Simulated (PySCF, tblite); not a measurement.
# C4H12GeS: geometry, infrared bands and NMR shifts

Aim: predict the infrared bands and NMR shifts of C4H12GeS (`CC[S][GeH2][CH2]C`).

The runs use tblite 0.8.0 and PySCF 2.14.0, with density-fitted response routines of our own; the level of theory stands in each step. All values are computed, except where a source is named. Atoms are numbered from 0 throughout.

### Step 1. Starting geometry

18 atoms, charge 0, multiplicity 1; geometry from: force field or distance geometry start.

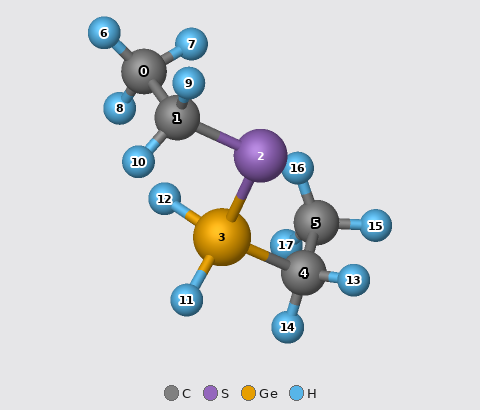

The starting geometry (carbon grey, sulfur purple, germanium amber, hydrogen blue), atoms numbered; sticks join atoms by distance.

### Step 2. Relaxing the molecule with GFN2-xTB

Job settings and geometry (Å):

```
{"job": {"kind": "relax", "xc": "GFN2-xTB", "basis": "xTB"}, "charge": 0, "multiplicity": 1}
C      2.657000    -0.773100    -0.403600
C      2.555600     0.658000     0.122600
S      0.893800     0.790900     0.847500
Ge    -0.500200     0.731200    -0.914600
C     -2.363100     0.561900    -0.327300
C     -2.727400    -0.905500    -0.143000
H      3.695000    -1.062900    -0.566400
H      2.152300    -1.398700     0.371800
H      2.044100    -0.868500    -1.334600
H      3.345700     0.845900     0.878700
H      2.662100     1.357100    -0.731800
H     -0.283100     2.052400    -1.679000
H     -0.093100    -0.480200    -1.790800
H     -2.556200     1.158400     0.587700
H     -3.025500     0.940600    -1.154300
H     -3.487200    -0.927600     0.663600
H     -1.785100    -1.420500     0.112900
H     -3.193500    -1.253100    -1.080600
```

On the command line:

```bash
$ OMP_NUM_THREADS=1 python probes_run.py task.json out
```

One launch serves the whole session: the jobs run in the order shown.

The program printed:

```text
step      E/eV     max force
  0    -540.13915    1.311
  1    -540.27571    0.817
  2    -540.37281    0.695
  3    -540.41760    0.553
  4    -540.46291    0.412
  5    -540.48368    0.292
  6    -540.49809    0.305
  7    -540.50782    0.235
  8    -540.51556    0.199
  9    -540.52101    0.151
 10    -540.52579    0.181
 11    -540.53073    0.216
 12    -540.53628    0.200
 13    -540.54119    0.147
 14    -540.54477    0.134
 15    -540.54791    0.130
 16    -540.55130    0.141
 17    -540.55504    0.165
 18    -540.55919    0.172
 19    -540.56351    0.183
 20    -540.56805    0.159
 21    -540.57310    0.194
 22    -540.57882    0.192
 23    -540.58477    0.183
 24    -540.58972    0.159
 25    -540.59320    0.166
 26    -540.59606    0.149
 27    -540.59890    0.160
 28    -540.60180    0.148
 29    -540.60433    0.109
 30    -540.60633    0.110
 31    -540.60824    0.122
 32    -540.61044    0.140
 33    -540.61240    0.119
 34    -540.61347    0.066
 35    -540.61424    0.077
 36    -540.61486    0.076
 37    -540.61614    0.069
 38    -540.61682    0.054
 39    -540.61760    0.063
 40    -540.61819    0.059
 41    -540.61899    0.071
 42    -540.61988    0.074
 43    -540.62073    0.064
 44    -540.62142    0.063
 45    -540.62216    0.067
 46    -540.62306    0.074
 47    -540.62414    0.087
 48    -540.62530    0.088
 49    -540.62645    0.098
 50    -540.62771    0.088
 51    -540.62932    0.117
 52    -540.63130    0.131
 53    -540.63239    0.166
 54    -540.63420    0.109
 55    -540.63525    0.074
 56    -540.63747    0.117
 57    -540.63834    0.115
 58    -540.63997    0.076
 59    -540.64091    0.075
 60    -540.64187    0.090
 61    -540.64269    0.122
 62    -540.64345    0.091
 63    -540.64404    0.030
 64    -540.64427    0.030
 65    -540.64442    0.033
 66    -540.64460    0.028
 67    -540.64473    0.021
 68    -540.64483    0.020
 69    -540.64492    0.020
 70    -540.64502    0.029
 71    -540.64517    0.034
 72    -540.64537    0.036
 73    -540.64560    0.034
 74    -540.64583    0.040
 75    -540.64612    0.053
 76    -540.64653    0.061
 77    -540.64708    0.064
 78    -540.64765    0.049
 79    -540.64801    0.041
 80    -540.64819    0.040
 81    -540.64832    0.035
 82    -540.64848    0.029
 83    -540.64863    0.021
 84    -540.64874    0.022
 85    -540.64882    0.023
 86    -540.64891    0.023
 87    -540.64900    0.025
 88    -540.64908    0.019
 89    -540.64915    0.025
 90    -540.64925    0.032
 91    -540.64941    0.043
 92    -540.64964    0.055
 93    -540.64989    0.045
 94    -540.65006    0.024
 95    -540.65015    0.024
 96    -540.65021    0.021
 97    -540.65026    0.018
 98    -540.65030    0.013
 99    -540.65032    0.013
100    -540.65035    0.013
101    -540.65037    0.017
102    -540.65041    0.019
103    -540.65046    0.025
104    -540.65052    0.027
105    -540.65061    0.023
106    -540.65072    0.028
107    -540.65083    0.025
108    -540.65096    0.030
109    -540.65110    0.036
110    -540.65130    0.049
111    -540.65161    0.068
112    -540.65203    0.074
113    -540.65242    0.049
114    -540.65271    0.043
115    -540.65291    0.036
116    -540.65303    0.028
117    -540.65314    0.018
118    -540.65320    0.014
119    -540.65324    0.012
120    -540.65326    0.014
121    -540.65328    0.013
122    -540.65332    0.013
123    -540.65337    0.015
124    -540.65343    0.020
125    -540.65351    0.023
126    -540.65361    0.025
127    -540.65377    0.027
128    -540.65402    0.038
129    -540.65433    0.043
130    -540.65462    0.037
131    -540.65488    0.037
132    -540.65501    0.056
133    -540.65527    0.033
134    -540.65549    0.030
135    -540.65585    0.040
136    -540.65612    0.034
137    -540.65634    0.030
138    -540.65659    0.024
139    -540.65673    0.033
140    -540.65688    0.030
141    -540.65698    0.021
142    -540.65705    0.025
143    -540.65710    0.019
144    -540.65716    0.022
145    -540.65724    0.022
146    -540.65736    0.029
147    -540.65750    0.042
148    -540.65768    0.047
149    -540.65788    0.042
150    -540.65808    0.042
151    -540.65823    0.045
152    -540.65845    0.029
153    -540.65866    0.035
154    -540.65877    0.031
155    -540.65888    0.026
156    -540.65893    0.017
157    -540.65900    0.019
158    -540.65907    0.024
159    -540.65915    0.021
160    -540.65921    0.019
161    -540.65929    0.019
162    -540.65938    0.018
163    -540.65944    0.023
164    -540.65950    0.017
165    -540.65955    0.016
166    -540.65961    0.014
167    -540.65966    0.015
168    -540.65972    0.014
169    -540.65977    0.014
170    -540.65980    0.015
171    -540.65984    0.013
172    -540.65989    0.016
173    -540.65996    0.020
174    -540.66006    0.029
175    -540.66021    0.041
176    -540.66044    0.052
177    -540.66084    0.064
178    -540.66146    0.075
179    -540.66231    0.075
180    -540.66280    0.093
181    -540.66352    0.080
182    -540.66406    0.051
183    -540.66439    0.039
184    -540.66469    0.034
185    -540.66501    0.039
186    -540.66528    0.040
187    -540.66551    0.029
188    -540.66570    0.035
189    -540.66588    0.043
190    -540.66606    0.032
191    -540.66620    0.020
192    -540.66630    0.026
193    -540.66642    0.028
194    -540.66653    0.021
195    -540.66660    0.015
196    -540.66663    0.011
197    -540.66665    0.010
```

Along the way: (not every step is listed)

| step | energy from step 0 (eV) | largest force (eV/Å) |
| --- | --- | --- |
| 0 | 0.0000 | 1.3111 |
| 1 | -0.1366 | 0.8175 |
| 2 | -0.2337 | 0.6953 |
| 3 | -0.2785 | 0.5535 |
| 4 | -0.3238 | 0.4122 |
| 5 | -0.3445 | 0.2916 |
| 6 | -0.3589 | 0.3054 |
| 7 | -0.3687 | 0.2354 |
| 8 | -0.3764 | 0.1988 |
| 26 | -0.4569 | 0.1485 |
| 44 | -0.4823 | 0.0633 |
| 62 | -0.5043 | 0.0913 |
| 80 | -0.5090 | 0.0399 |
| 98 | -0.5112 | 0.0135 |
| 116 | -0.5139 | 0.0280 |
| 134 | -0.5163 | 0.0301 |
| 152 | -0.5193 | 0.0289 |
| 170 | -0.5207 | 0.0150 |
| 188 | -0.5266 | 0.0345 |
| 192 | -0.5272 | 0.0256 |
| 193 | -0.5273 | 0.0281 |
| 194 | -0.5274 | 0.0206 |
| 195 | -0.5275 | 0.0150 |
| 196 | -0.5275 | 0.0110 |
| 197 | -0.5275 | 0.0100 |

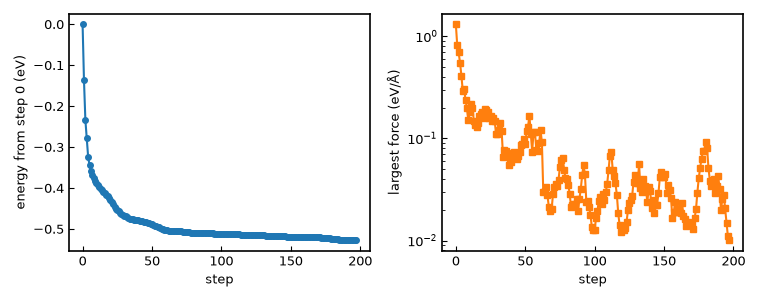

Energy and largest force along the relaxation.

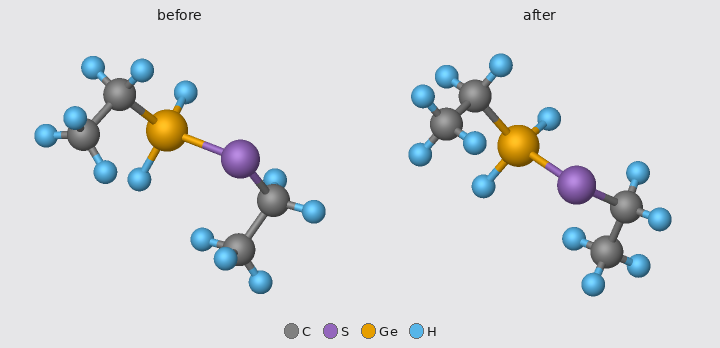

The geometry before (left) and after (right).

Distances of close pairs at the start and the end, largest changes first:

| bond | before (Å) | after (Å) | change (Å) |
| --- | --- | --- | --- |
| C4–H14 | 1.125 | 1.091 | -0.035 |
| S2–Ge3 | 2.248 | 2.217 | -0.030 |
| C0–H7 | 1.117 | 1.088 | -0.029 |
| C0–H8 | 1.119 | 1.091 | -0.028 |
| Ge3–H12 | 1.549 | 1.522 | -0.028 |
| Ge3–C4 | 1.961 | 1.985 | +0.024 |
| C1–H9 | 1.110 | 1.089 | -0.020 |
| Ge3–H11 | 1.542 | 1.522 | -0.020 |

The next job starts from the end point, and lists it.

### Step 3. Vibrational analysis with GFN2-xTB

Job settings and geometry (Å):

```
{"job": {"kind": "ir", "xc": "GFN2-xTB", "basis": "xTB"}, "charge": 0, "multiplicity": 1}
C      2.968548    -0.532077    -0.683323
C      2.373276     0.429556     0.323902
S      0.682897    -0.052840     0.840374
Ge    -0.473731     0.378614    -1.001697
C     -2.389290     0.595139    -0.530223
C     -2.945852    -0.648682     0.149492
H      3.999811    -0.255505    -0.896757
H      2.949729    -1.546860    -0.292341
H      2.400543    -0.507947    -1.614012
H      2.946929     0.432498     1.250061
H      2.329486     1.444946    -0.071433
H      0.134046     1.617905    -1.642309
H     -0.292972    -0.731213    -2.026733
H     -2.492581     1.457453     0.130351
H     -2.951790     0.813575    -1.438736
H     -3.995874    -0.514775     0.404019
H     -2.393246    -0.859080     1.063954
H     -2.858687    -1.514389    -0.505765
```

The program printed:

```text
mode    cm-1     km/mol
  1      31.3      1.56
  2      46.9      0.24
  3      70.7      1.09
  4     107.8      0.77
  5     156.5      0.64
  6     215.5      0.55
  7     240.2      0.10
  8     248.2      1.70
  9     322.5      3.15
 10     391.0     34.66
 11     409.0     54.27
 12     542.6     12.52
 13     597.2      0.24
 14     645.7    308.58
 15     670.6      0.58
 16     741.7    194.22
 17     791.1      4.94
 18     834.2    239.55
 19     965.3     25.84
 20    1005.4      7.80
 21    1015.9      7.42
 22    1030.8      1.04
 23    1066.1      8.36
 24    1083.0      1.53
 25    1226.4      1.94
 26    1227.5      4.46
 27    1249.2      5.17
 28    1257.0     22.23
 29    1402.6      7.57
 30    1414.0      3.06
 31    1449.9      0.78
 32    1455.7      0.44
 33    1482.6      5.87
 34    1488.2      2.26
 35    1497.7      2.55
 36    1500.2      4.41
 37    1813.2    276.59
 38    1878.6    560.91
 39    2958.3     40.51
 40    2965.3     18.40
 41    2970.4     19.16
 42    2992.5      5.85
 43    3004.9     32.27
 44    3009.9     39.00
 45    3014.7     63.97
 46    3018.5     27.93
 47    3020.6     22.54
 48    3039.4     15.84
```

Which atoms move in the most intense modes:

| cm⁻¹ | km/mol | atoms |
| --- | --- | --- |
| 409 | 54.3 | H11 36 %, H12 36 %, Ge3 12 % |
| 646 | 308.6 | H11 54 %, H12 22 % |
| 742 | 194.2 | H14 23 %, H13 22 %, H12 17 %, C4 15 % |
| 834 | 239.6 | H11 50 %, H12 47 % |
| 1813 | 276.6 | H11 51 %, H12 48 % |
| 1879 | 560.9 | H12 50 %, H11 48 % |
| 2958 | 40.5 | H13 57 %, H14 33 % |
| 3015 | 64.0 | H15 48 %, H16 41 % |

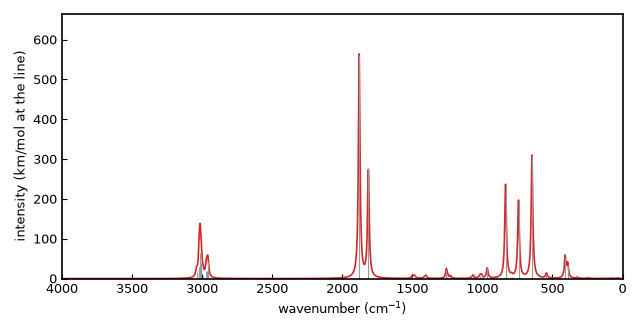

The infrared spectrum from these modes, unscaled. Lines are broadened to a width of 14 cm⁻¹ (Lorentzian).

### Step 4. Nuclear shieldings: PBE0/pcSseg-1

Same as in step 3 but for these lines:

```diff
@@ -1,2 +1,2 @@
-{"job": {"kind": "ir", "xc": "GFN2-xTB", "basis": "xTB"}, "charge": 0, "multiplicity": 1}
+{"job": {"kind": "nmr", "xc": "PBE0", "basis": "pcSseg-1"}, "charge": 0, "multiplicity": 1}
 C      2.968548    -0.532077    -0.683323
```

Level: GIAO PBE0/pcSseg-1 NMR shielding, non-relativistic, gas phase.

The program printed:

```text
coarse grid: 64120 points
cycle   1  E = -2633.9226767584  dE = -3.938e-01  |g| = 9.308e-01  |ddm| = 3.688e+00
cycle   2  E = -2633.8839592087  dE =  3.872e-02  |g| = 9.906e-01  |ddm| = 1.163e+00
cycle   3  E = -2634.0055034243  dE = -1.215e-01  |g| = 9.263e-02  |ddm| = 7.457e-01
cycle   4  E = -2634.0070828116  dE = -1.579e-03  |g| = 2.737e-02  |ddm| = 1.183e-01
cycle   5  E = -2634.0072904603  dE = -2.076e-04  |g| = 4.428e-03  |ddm| = 3.168e-02
cycle   6  E = -2634.0072948664  dE = -4.406e-06  |g| = 1.331e-03  |ddm| = 4.873e-03
final grid: 134080 points
cycle   7  E = -2634.0072667057  dE =  3.254e-08  |g| = 1.451e-03  |ddm| = 3.663e-03
cycle   8  E = -2634.0072664530  dE =  2.528e-07  |g| = 1.782e-03  |ddm| = 3.542e-03
cycle   9  E = -2634.0072673017  dE = -8.488e-07  |g| = 1.977e-04  |ddm| = 1.893e-03
cycle  10  E = -2634.0072673080  dE = -6.227e-09  |g| = 2.055e-05  |ddm| = 1.454e-04
cycle  11  E = -2634.0072673081  dE = -1.000e-10  |g| = 4.069e-06  |ddm| = 2.248e-05
converged SCF energy = -2634.0072673081

GIAO shielding tensors (ppm)
atom      isotropic    diamagn.    paramagn.     s11        s22        s33       span
  0 C      165.347     247.788     -82.442    147.625    162.741    185.674     38.050
  1 C      154.872     251.827     -96.955    138.604    152.086    173.926     35.322
  2 S      647.890    1060.816    -412.925    488.448    573.647    881.576    393.128
  3 Ge    1390.664    2758.762   -1368.098   1292.028   1350.480   1529.484    237.455
  4 C      173.848     251.583     -77.735    167.180    174.736    179.627     12.448
  5 C      174.577     247.286     -72.709    166.276    170.138    187.315     21.039
  6 H       30.374      27.022       3.352     25.345     26.876     38.900     13.555
  7 H       30.440      29.674       0.765     26.475     28.698     36.145      9.670
  8 H       30.421      30.615      -0.194     24.806     32.142     34.317      9.512
  9 H       29.092      31.018      -1.926     22.461     27.484     37.330     14.869
 10 H       29.121      32.066      -2.945     23.392     28.429     35.543     12.151
 11 H       27.022      31.162      -4.139     20.357     22.817     37.893     17.536
 12 H       26.682      31.116      -4.434     19.522     22.950     37.574     18.052
 13 H       30.370      31.587      -1.218     25.492     28.714     36.903     11.411
 14 H       30.618      30.177       0.440     24.997     28.495     38.362     13.365
 15 H       30.286      27.148       3.138     24.891     27.112     38.854     13.964
 16 H       30.544      31.292      -0.748     24.362     31.659     35.611     11.249
 17 H       30.597      30.054       0.543     25.820     29.120     36.850     11.030
```

Wall time 73 s (1 thread of Arm Neoverse N1, shared host); peak memory 0.8 GiB.

Shifts follow as δ = σ(reference) − σ, with reference shieldings (ppm) from runs at the same level and on the same kind of geometry: ¹H TMS 31.72, ¹³C TMS 186.9, ³³S CS2 504, ⁷³Ge GeMe4 1331. The references are single molecules in the gas phase. Atoms listed in one row are averaged.

| atoms | environment | σ (ppm) | δ (ppm) |
| --- | --- | --- | --- |
| C1 | sp3 CH2 bonded to S | 154.9 | 32.1 |
| C0 | methyl carbon | 165.3 | 21.6 |
| C4 | sp3 CH2 bonded to Ge | 173.8 | 13.1 |
| C5 | methyl carbon | 174.6 | 12.3 |
| H11, H12 | hydrogen on a germanium bonded to C, S | 26.85 | 4.86 |
| H9, H10 | hydrogen on an sp3 CH2 bonded to S | 29.11 | 2.61 |
| H6, H7, H8 | hydrogen on a methyl carbon | 30.41 | 1.31 |
| H15, H16, H17 | hydrogen on a methyl carbon | 30.48 | 1.24 |
| H13, H14 | hydrogen on an sp3 CH2 bonded to Ge | 30.49 | 1.22 |
| S2 | sulfur bonded to C, Ge | 648 | -144 |
| Ge3 | germanium bonded to C, S, 2 H | 1391 | -60 |

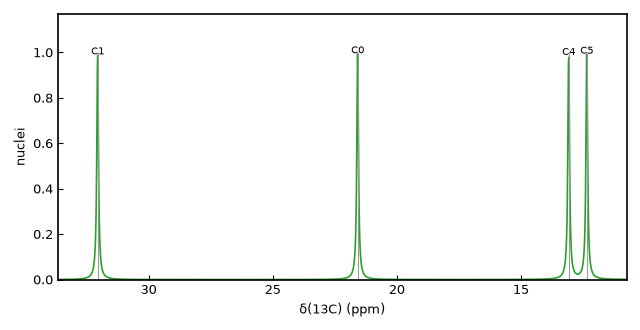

¹³C lines at the computed shifts, without couplings. Lines are broadened to a width of 0.08 ppm (Lorentzian).

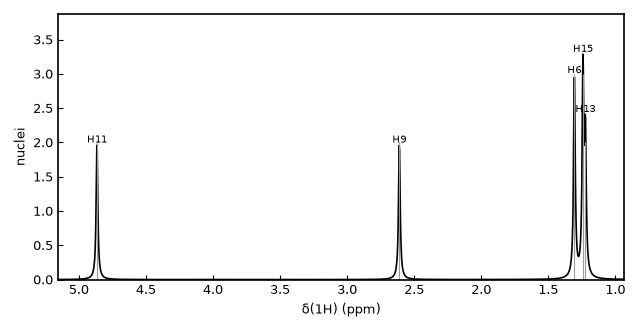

¹H lines at the computed shifts, without couplings. Lines are broadened to a width of 0.01 ppm (Lorentzian).

The run also stored atomic charges by several schemes (e):

| atoms | Mulliken | IAO | Hirshfeld | ESP fit |
| --- | --- | --- | --- | --- |
| C0 | -0.27 | -0.42 | -0.12 | -0.18 |
| C1 | -0.36 | -0.32 | -0.06 | 0.06 |
| S2 | -0.23 | -0.19 | -0.11 | -0.34 |
| Ge3 | 0.30 | 0.56 | 0.31 | 0.12 |
| C4 | -0.51 | -0.48 | -0.14 | 0.03 |
| C5 | -0.28 | -0.41 | -0.12 | -0.25 |

ESP fit charges:

C0 -0.18; C1 0.06; S2 -0.34; Ge3 0.12; C4 0.03; C5 -0.25; H6 0.05; H7 0.07; H8 0.07; H9 0.09; H10 0.04; H11 -0.03; H12 -0.03; H13 0.03; H14 0.04; H15 0.06; H16 0.11; H17 0.08

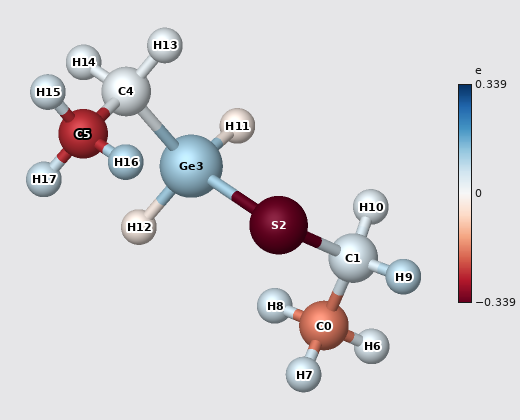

ESP fit charges, as colours on the atoms.

Mayer bond orders: C0–C1 1.03, C1–S2 0.99, S2–Ge3 1.00, Ge3–C4 0.98, C4–C5 1.03.

The fields below are evaluated on a grid from the run's orbitals.

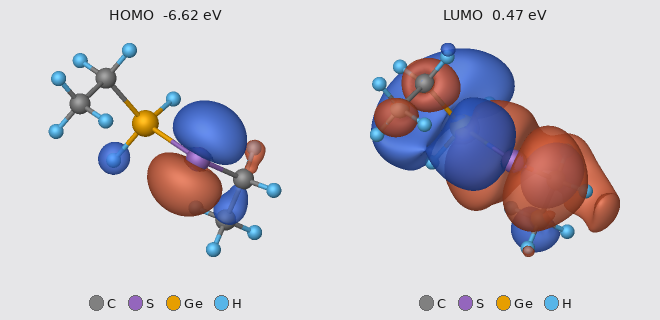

PBE0/pcSseg-1 orbitals near the gap, drawn at the value that encloses 70 % of each; the two colours are the two signs.

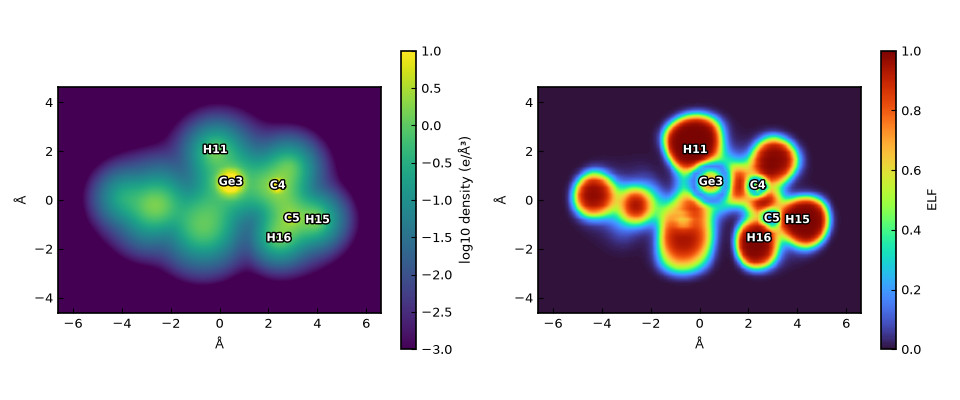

Density (left) and ELF (right) in a plane through or near 6 of the atoms.

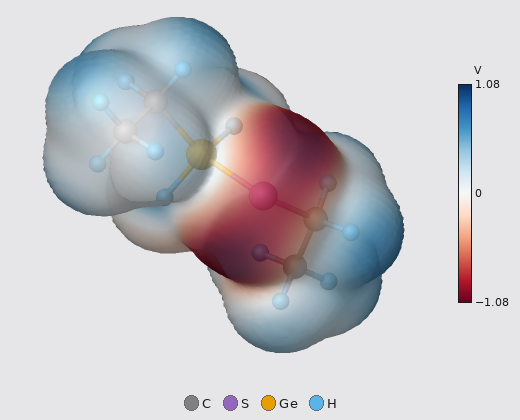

Electrostatic potential on the surface of density 0.002 e/bohr³; red is low, blue high. It runs from -1.08 V near S2 to 0.76 V near H11.

### Step 5. Results

```
                                                              quantity                             value
                             strongest single infrared mode (GFN2-xTB)             1879 cm⁻¹, 561 km/mol
                                          zero-point energy (GFN2-xTB)                     90.9 kcal/mol
                                ¹³C shifts against TMS (PBE0/pcSseg-1)        32.1, 21.6, 13.1, 12.3 ppm
¹H shifts against TMS (PBE0/pcSseg-1, means over atoms taken as alike)  4.86, 2.61, 1.31, 1.24, 1.22 ppm
                                ³³S shifts against CS2 (PBE0/pcSseg-1)                          -144 ppm
                             ⁷³Ge shifts against GeMe4 (PBE0/pcSseg-1)                           -60 ppm
                                 surface potential, least and greatest                -1.08 V and 0.76 V
```

In words: Relaxing lowered the energy by 0.528 eV in 197 steps; the close pair that moved most is C4–H14, from 1.125 to 1.091 Å. All 48 modes are real, so the xTB geometry is a minimum. The strongest single mode, at 1879 cm⁻¹, moves mainly H12 and H11. GFN2-xTB is a fitted tight-binding method: band positions and strengths are rough. Its intensities can rank the bands wrongly. At PBE0/pcSseg-1: The largest span, 393 ppm, is at S2, where the paramagnetic term is -413 ppm. Spin-orbit coupling is left out, which matters for shieldings and couplings at and beside the heavy atoms.
